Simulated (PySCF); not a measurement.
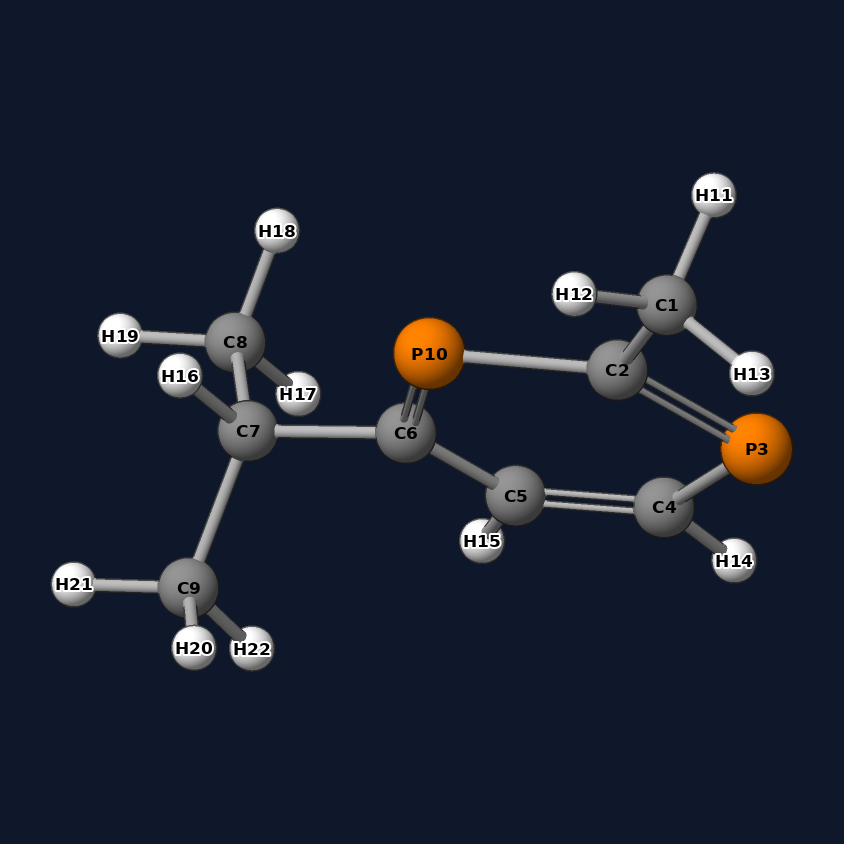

The questions are on isotropic NMR shieldings of the C atoms. The geometry was computed by an optimisation with GFN2-xTB. No frequency run is at hand to confirm it as a minimum. Method: GIAO PBE0/pcSseg-1 NMR shielding, non-relativistic, gas phase (PySCF 2.14.0).

Give the isotropic NMR shieldings of the C atoms atom by atom.

```
atom  σ (ppm)
  C1    155.9
  C2    −34.7
  C4     23.3
  C5     53.5
  C6     −4.7
  C7    143.8
  C8    159.3
  C9    158.9
```

The geometry is semi-empirical. Around P such bond lengths and angles can be off by a tenth of an ångström or more and by several degrees, and values that hang on the shape move with them.

Run time: the PBE0/pcSseg-1 NMR shielding run behind this (22 atoms in its input) took 1.8 min (wall time) on one thread of Arm Neoverse N1, with a peak memory of 1.2 GiB. The host was shared with other jobs, which can slow a run.
